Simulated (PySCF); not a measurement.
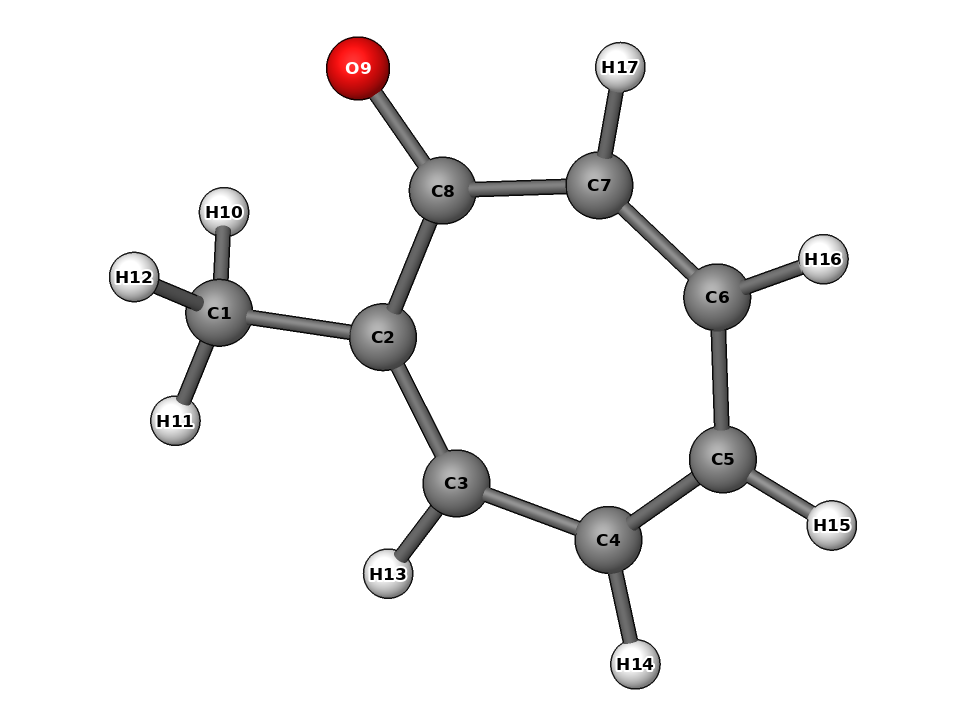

The questions are on Mulliken charges. The computed structure is the end point of a GFN2-xTB optimisation. No frequency run is at hand to confirm it as a minimum. Properties computed with PBE0/pcSseg-1, gas phase (PySCF 2.14.0).

Question: Which atom carries the highest charge (most positive or least negative)?

Answer: C8 (0.33 e).

Question: And the lowest?

Answer: O9 (−0.41 e).

List the Mulliken charges.

```csv
atom,value (e)
C1,−0.14
C2,−0.40
C3,0.01
C4,−0.06
C5,−0.08
C6,−0.05
C7,−0.13
C8,0.33
O9,−0.41
H10,0.14
H11,0.10
H12,0.14
H13,0.10
H14,0.11
H15,0.11
H16,0.11
H17,0.12
```

Mulliken values depend strongly on the basis set and can even reverse the polarity of a bond.

Time and hardware: the PBE0/pcSseg-1 NMR shielding run behind this (17 atoms in its input) needed 28 s on one thread (processor not recorded).
